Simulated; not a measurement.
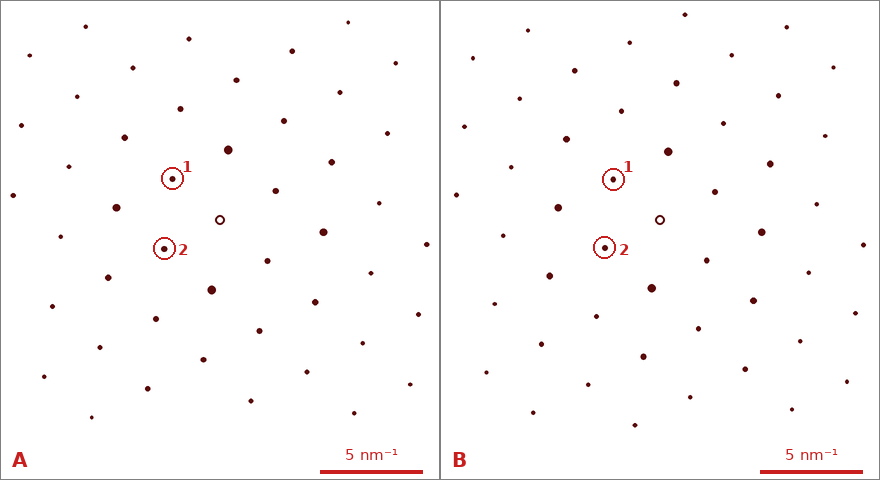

Kinematic electron diffraction patterns (200 kV, B = 0.5 Å², same scale) along [101] of the run's own cell, for the start and the end of one relaxation of CsPtS2 with DFT, PAW plane waves, r2scan. k mesh 7×7×7. The start is a generated model structure, and the relaxation ends in the nearest stationary point of its symmetry, not necessarily the ground state. Spot 1 is 0 -1 0 and spot 2 is 1 0 -1 in both.

Start structure:

```
CELL_PARAMETERS angstrom
1.97151 3.41475 0.00000
-1.97151 3.41475 0.00000
-1.97151 1.13825 7.67450
ATOMIC_POSITIONS crystal
Cs 0.00000 0.00000 0.00000
Pt 0.50000 0.00000 0.50000
S 0.23360 0.53280 0.70080
S 0.76640 0.46720 0.29920
```

### Which pattern belongs to the start structure, and which to the relaxed one?

B is the start: its cell gives d(1) = 3.274 Å, d(2) = 3.274 Å and an angle of 67.7°. A is the relaxed structure, with d(1) = 3.218 Å (-1.7 %), d(2) = 3.218 Å (-1.7 %) and 68.2°.

### Name reflections whose intensity changes strongly on relaxation.

2 3 -2 goes from 5.2 to 12 % of the strongest spot; 2 1 -2 goes from 10 to 20 % of the strongest spot.

### What did the relaxation do to the structure and the energy?

The volume changed by -7.1 % to 23.99 Å³ an atom; with the mean shift removed, the atoms moved by up to 0.39 Å relative to the cell; the space group stayed R-3m (No. 166); the free energy fell by 400 meV an atom. Relaxed cell: a = 3.886 Å, b = 3.886 Å, c = 7.674 Å, α = 75.33°, β = 90.00°, γ = 60.00°.

Cost: the run behind this (4 atoms in its input) took 2.1 min on 2 threads (processor not recorded). Command: `dft run input.yaml --threads 2 --pin off --max-ram 2560MiB --backend cpu --events-out ev --progress --plain --runs-dir out`. The program was a development build.
